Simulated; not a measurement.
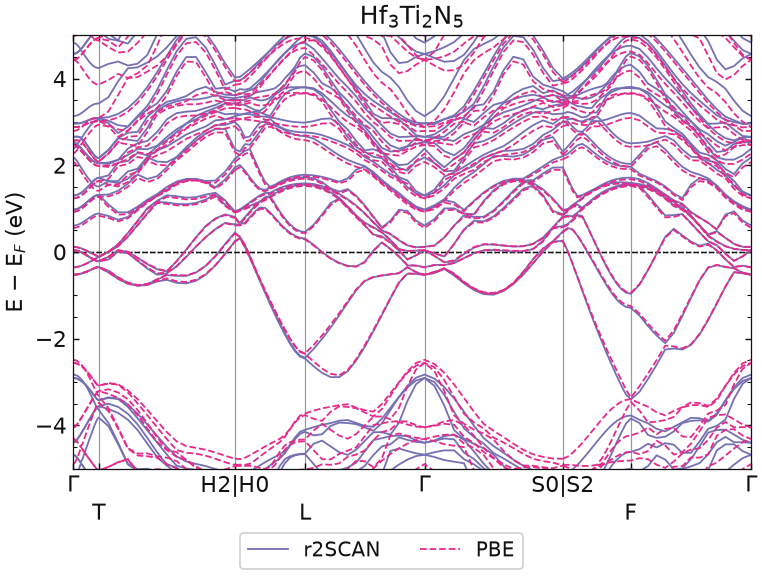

Band structures of Hf₃Ti₂N₅, space group R-3m, 10 atoms in the cell, by two methods on the same cell. Each is counted from its own Fermi level.

What changes from one method to the other?

Both give a metal. The 9 bands that come within 1 eV of the Fermi level differ by 0.03 eV on average and by 0.13 eV at most (between F and Γ).

Settings. r2SCAN: DFT r2SCAN, scalar-relativistic, plane waves, PAW, no spin polarisation, 12×12×12 k mesh, 500 eV cutoff. PBE: DFT PBE, scalar-relativistic, plane waves, PAW, no spin polarisation, 12×12×12 k mesh, 420 eV cutoff.

The structure is an invented one, so it need not be a known or stable phase. The electron count is odd and the run has no spin polarisation, so a magnetic state may lie lower. Spin-orbit coupling is left out, which matters for Hf.

Wall-clock times with 10 atoms in the input: PBE single point, 59 s; r2SCAN single point, 91 s. They ran on 4 threads of Intel Xeon 6975P-C (Granite Rapids). This isn't a like-for-like benchmark. The hosts were shared with other jobs. The program was a development build.
